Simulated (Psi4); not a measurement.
# AlNH3OF (SMILES [NH2][Al]([OH])[F]) at HSE06/cc-pVDZ

What is the energy change on altering one bond length of AlNH3OF at HSE06/cc-pVDZ? 

The calculation is run with Psi4 1.11.

### 1 Starting point

The species is AlNH3OF (7 atoms), meant as a singlet with charge 0. As SMILES, `[NH2][Al]([OH])[F]`. The coordinates come from a PBE0-D4/def2-TZVP relaxation. This is one conformer, not always the lowest.

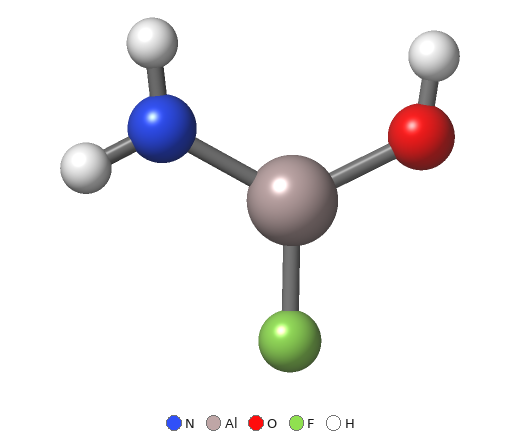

Viewed from a chosen angle; nitrogen blue, aluminium light grey, oxygen red, fluorine green, hydrogen white.

### 2 Energy and gradient at HSE06/cc-pVDZ

File alfh3no.json:

```json
{
 "schema_name": "qcschema_input",
 "schema_version": 1,
 "molecule": {
  "schema_name": "qcschema_molecule",
  "schema_version": 2,
  "symbols": ["N", "Al", "O", "F", "H", "H", "H"],
  "geometry": [-1.07676595, 1.75139817, -1.00306663, -0.25190049, -1.19052746, 0.28686043, 2.58590123, -1.89766297, 1.5476857, -2.39163738, -3.44326997, 0.27684488, -2.78394453, 2.13576847, -1.74818564, 0.05593589, 3.27357257, -1.10870232, 3.97825144, -0.75778018, 1.66201413],
  "molecular_charge": 0,
  "molecular_multiplicity": 1,
  "fix_symmetry": "c1",
  "fix_com": true,
  "fix_orientation": true
 },
 "driver": "gradient",
 "model": {
  "method": "hse06",
  "basis": "cc-pVDZ"
 },
 "keywords": {
  "puream": true,
  "e_convergence": 1e-09,
  "d_convergence": 1e-08,
  "scf_type": "pk",
  "dft_radial_points": 99,
  "dft_spherical_points": 590
 }
}
```

Command:

```sh
$ psi4 --qcschema alfh3no.json -n 1 --memory 2200MB
```

stdout:

```text
[...]
  Running in c1 symmetry.
[...]
  Nuclear repulsion =  160.681135616105109
[...]
  Multiplicity = 1
[...]
  Nalpha       = 20
  Nbeta        = 20
[...]
    Number of basis functions: 75
[...]
   @RKS iter   1:  -473.41919689428300   -3.98048e-01   1.46538e-02 ADIIS/DIIS
[...]
   @RKS iter  11:  -473.89583668621970   -2.27374e-12   1.92122e-09 DIIS
[...]
    Orbital Energies [Eh]
    ---------------------
    Doubly Occupied:
       1A    -56.176458     2A    -24.718091     3A    -19.186576
       4A    -14.354221     5A     -4.187849     6A     -2.720093
       7A     -2.717685     8A     -2.716038     9A     -1.146493
      10A     -0.985627    11A     -0.838580    12A     -0.508511
      13A     -0.480822    14A     -0.443450    15A     -0.409192
      16A     -0.391112    17A     -0.379225    18A     -0.332447
      19A     -0.320769    20A     -0.259347
[...]
  @RKS Final Energy:  -473.89583668621970
   => Energetics <=
    Nuclear Repulsion Energy =            160.6811356161051094
    One-Electron Energy =                -977.3814483422826243
    Two-Electron Energy =                 377.9784170696901242
    DFT Exchange-Correlation Energy =     -35.1739410297322195
    Empirical Dispersion Energy =           0.0000000000000000
    VV10 Nonlocal Energy =                  0.0000000000000000
    Total Energy =                       -473.8958366862196954
[...]
 Multipole Moments:
 ------------------------------------------------------------------------------------
     Multipole            Electronic (a.u.)      Nuclear  (a.u.)        Total (a.u.)
 ------------------------------------------------------------------------------------
 L = 1.  Multiply by 2.5417464519 to convert [e a0] to [Debye]
 Dipole X            :         10.8747772          -10.3993518            0.4754254
 Dipole Y            :         46.0419481          -44.7362424            1.3057057
 Dipole Z            :        -10.6564314           10.3859349           -0.2704965
 Magnitude           :                                                    1.4156501
[...]
  -Total Gradient:
     Atom            X                  Y                   Z
    ------   -----------------  -----------------  -----------------
       1        0.000470412591    -0.000830885388     0.000453291270
       2       -0.004279560064    -0.015595778911     0.003720038723
       3       -0.012096615016     0.007611904640    -0.006924196015
       4        0.017841985123     0.018737687291     0.000098883322
       5        0.005698527817    -0.001465166561     0.002547240824
       6       -0.003677236075    -0.005231667909     0.000440506925
       7       -0.003984173381    -0.003255610211    -0.000335299428
[...]
```

The result, in JSON:

```text
{
 "driver": "gradient",
 "model": {
  "method": "hse06",
  "basis": "cc-pVDZ"
 },
 "success": true,
 "return_result": [0.0004704125910611895, -0.0008308853879775424, 0.0004532912695845992, -0.004279560064060948, -0.015595778911080143, 0.003720038722844872, -0.012096615016112977, 0.007611904640144412, -0.006924196014911441, 0.017841985123124807, 0.018737687291095123, 9.888332190442859e-05, 0.005698527816946908, -0.0014651665608137465, 0.002547240824233063, -0.0036772360750325916, -0.005231667908649484, 0.0004405069246282232, -0.003984173380500389, -0.0032556102110940788, -0.0003352994276005737],
 "properties": {
  "calcinfo_nbasis": 75,
  "calcinfo_nmo": 75,
  "calcinfo_nalpha": 20,
  "calcinfo_nbeta": 20,
  "calcinfo_natom": 7,
  "nuclear_repulsion_energy": 160.6811356161051,
  "return_energy": -473.8958366862197,
  "return_gradient": [0.0004704125910611895, -0.0008308853879775424, 0.0004532912695845992, -0.004279560064060948, -0.015595778911080143, 0.003720038722844872, -0.012096615016112977, 0.007611904640144412, -0.006924196014911441, 0.017841985123124807, 0.018737687291095123, 9.888332190442859e-05, 0.005698527816946908, -0.0014651665608137465, 0.002547240824233063, -0.0036772360750325916, -0.005231667908649484, 0.0004405069246282232, -0.003984173380500389, -0.0032556102110940788, -0.0003352994276005737],
  "scf_one_electron_energy": -977.3814483422826,
  "scf_two_electron_energy": 377.9784170696901,
  "scf_xc_energy": -35.17394102973222,
  "scf_dipole_moment": [0.47542541144825634, 1.3057057268755088, -0.2704964873720961],
  "scf_total_energy": -473.8958366862197,
  "scf_total_gradient": [0.0004704125910611895, -0.0008308853879775424, 0.0004532912695845992, -0.004279560064060948, -0.015595778911080143, 0.003720038722844872, -0.012096615016112977, 0.007611904640144412, -0.006924196014911441, 0.017841985123124807, 0.018737687291095123, 9.888332190442859e-05, 0.005698527816946908, -0.0014651665608137465, 0.002547240824233063, -0.0036772360750325916, -0.005231667908649484, 0.0004405069246282232, -0.003984173380500389, -0.0032556102110940788, -0.0003352994276005737],
  "scf_iterations": 11
 }
}
```

Run time: 46 s. Hardware: 1 thread of Intel Xeon Platinum 8488C (Sapphire Rapids), shared host; peak memory 1.1 GiB.

### 3 The distorted shape: the energy at HSE06/cc-pVDZ

File calc.dat:

```
memory 2200 mb

molecule mol {
  N     -0.43484110     2.42722471    -1.00006196
  Al     0.39002435    -0.51470093     0.28986509
  O      3.22782608    -1.22183644     1.55069036
  F     -2.39163738    -3.44326997     0.27684488
  H     -2.14201968     2.81159500    -1.74518097
  H      0.69786074     3.94939910    -1.10569765
  H      4.62017628    -0.08195364     1.66501879
  units au
  symmetry c1
  no_reorient
  no_com
}

set {
  reference rks
  puream true
  e_convergence 1e-09
  d_convergence 1e-08
  scf_type pk
  dft_radial_points 99
  dft_spherical_points 590
}

energy('hse06/cc-pVDZ')
```

Command:

```sh
$ psi4 -n 1 calc.dat calc.out
```

calc.out:

```text
[...]
  Running in c1 symmetry.
[...]
  Nuclear repulsion =  148.353462200496153
[...]
  Multiplicity = 1
[...]
  Nalpha       = 20
  Nbeta        = 20
[...]
    Number of basis functions: 75
[...]
   @RKS iter   1:  -473.35115721545452   -4.98312e-01   1.47365e-02 ADIIS/DIIS
[...]
   @RKS iter  11:  -473.84069410431493   -3.75167e-12   5.75425e-09 DIIS
[...]
    Orbital Energies [Eh]
    ---------------------
    Doubly Occupied:
       1A    -56.221942     2A    -24.663371     3A    -19.204424
       4A    -14.373405     5A     -4.223623     6A     -2.756586
       7A     -2.752808     8A     -2.752130     9A     -1.047078
      10A     -1.002691    11A     -0.855851    12A     -0.522628
      13A     -0.496086    14A     -0.443977    15A     -0.348887
      16A     -0.340174    17A     -0.337875    18A     -0.303105
      19A     -0.302030    20A     -0.276054
[...]
  @RKS Final Energy:  -473.84069410431493
   => Energetics <=
    Nuclear Repulsion Energy =            148.3534622004961534
    One-Electron Energy =                -952.7617366253176669
    Two-Electron Energy =                 365.6664561150306554
    DFT Exchange-Correlation Energy =     -35.0988757945241616
    Empirical Dispersion Energy =           0.0000000000000000
    VV10 Nonlocal Energy =                  0.0000000000000000
    Total Energy =                       -473.8406941043149345
[...]
 Multipole Moments:
 ------------------------------------------------------------------------------------
     Multipole            Electronic (a.u.)      Nuclear  (a.u.)        Total (a.u.)
 ------------------------------------------------------------------------------------
 L = 1.  Multiply by 2.5417464519 to convert [e a0] to [Debye]
 Dipole X            :         -8.5823374            9.5003184            0.9179810
 Dipole Y            :         25.6091298          -23.7856199            1.8235099
 Dipole Z            :        -10.7650102           10.4790794           -0.2859308
 Magnitude           :                                                    2.0614640
[...]
```

Wall time 28 s (1 thread of Intel Xeon Platinum 8488C (Sapphire Rapids), shared host); peak memory 1.1 GiB.

### 4 What came out

At HSE06/cc-pVDZ:

```
                                                          quantity          value
                                         first shape: total energy  -473.89584 Eh
                                        first shape: dipole moment         3.60 D
                                          first shape: HOMO energy       -7.06 eV
                                          first shape: LUMO energy       -0.48 eV
                                        first shape: HOMO–LUMO gap        6.58 eV
                             first shape: largest force on an atom     1.330 eV/Å
                                     distorted shape: total energy  -473.84069 Eh
                                    distorted shape: dipole moment         5.24 D
                                      distorted shape: HOMO energy       -7.51 eV
                                      distorted shape: LUMO energy       -1.51 eV
                                    distorted shape: HOMO–LUMO gap        6.00 eV
energy change with the Al2–F4 bond stretched from 1.644 to 2.137 Å       1.501 eV
```

In words: With the Al2–F4 bond stretched from 1.644 to 2.137 Å the energy rises by 1.50 eV (35 kcal/mol). The first shape isn't relaxed at this level, so the change isn't measured from a minimum. The largest force (first shape) is 1.33 eV/Å: the shape isn't a stationary point for this species at this level.
